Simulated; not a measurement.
The system is Ag wire along [110], 4 atoms a period.

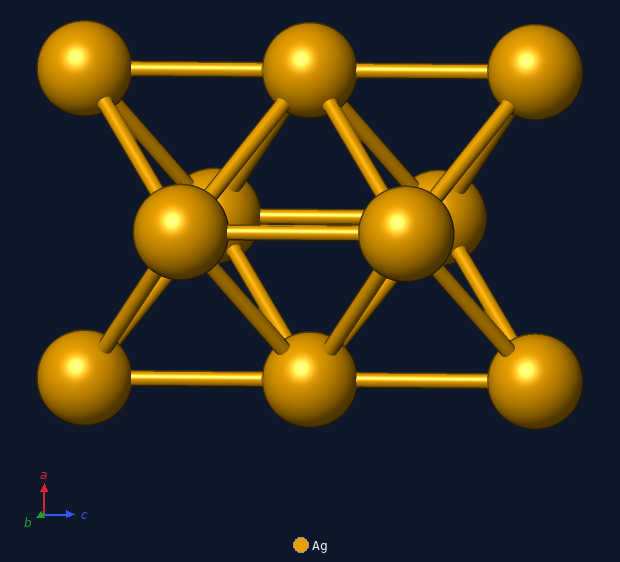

The structure (silver orange). 1×1×2 cells are drawn. Some periodic images of atoms are drawn too.

The cell holds 4 atoms: 4 Ag. Cell: a = 10.950 Å, b = 9.734 Å, c = 2.803 Å, α = 90.0°, β = 90.0°, γ = 90.0°. Vacuum lies along a and b. The structure's axis is c.

```xyz
4
Lattice="10.9500 0.0000 0.0000 0.0000 9.7340 0.0000 0.0000 0.0000 2.8035" Properties=species:S:1:pos:R:3
Ag    3.5623    4.8672    0.0000
Ag    7.3877    4.8672    0.0000
Ag    5.4750    3.3153    1.4017
Ag    5.4750    6.4192    1.4017
```

Level of theory: DFT r2SCAN, plane waves, PAW; bands of a perfect wire at the PBE geometry. Settings: cutoff 500 eV, 1×1×22 k-mesh, smearing width 0.05 eV.

Q: Predict the electronic bands.

An even count of 76 valence electrons could fill 38 bands, but bands overlap in energy here, so the system is a metal. Of the bands kept, 3 cross the Fermi level on this path.

The electronic bands at the labelled points (eV, zero at the Fermi level):

```csv
point,band 36,band 37,band 38,band 39,band 40,band 41,band 42,band 43
Γ,-3.19,-3.13,-1.94,-1.38,0.53,1.26,1.33,3.36
Z,-3.05,1.11,1.22,2.46,3.04,4.53,4.84,5.38
```

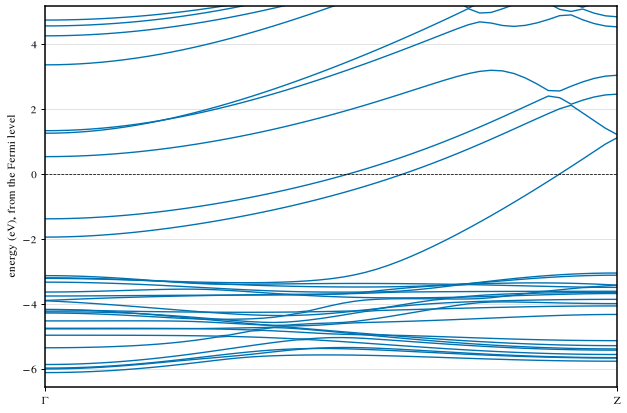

Electronic bands along the path.

The run (SCF and bands, r2SCAN, Ag, 4 atoms, k-mesh 1×1×22, cutoff 500 eV) took 6.1 s on 8 threads of Arm Neoverse V2, shared host.

[Logs are printed without paths, hosts, clocks, repeated set-up lines and the standing remarks that a program may print on its own settings, such as how far it seeks lower states.]

[Hosts, paths, dates, database ids (printed as entryN), source tags and the programs' standing remarks are cut or masked in the printed files.]
